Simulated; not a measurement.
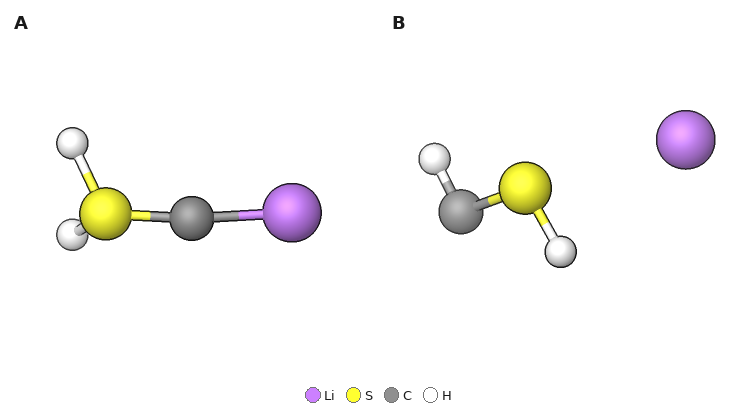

2 stationary structures of one formula. The species has charge −1 and is a spin singlet. Geometries: PBE0-D4/def2-TZVPD. Electronic energies: PBE0-D4/def2-TZVPPD, without zero-point energy. No frequency run is at hand to confirm each as a minimum.

> Which is lowest in energy, and by how much?

B is lowest (C1); A lies 39.4 kcal/mol above it (Cs).

Cost: of two timed runs behind this (PBE0-D4/def2-TZVPPD; inputs of 5 atoms), the shorter took 2 s of wall time and the longer 5.5 s, on 2 threads of Arm Neoverse V1. The hosts were shared, and the program was a development build.
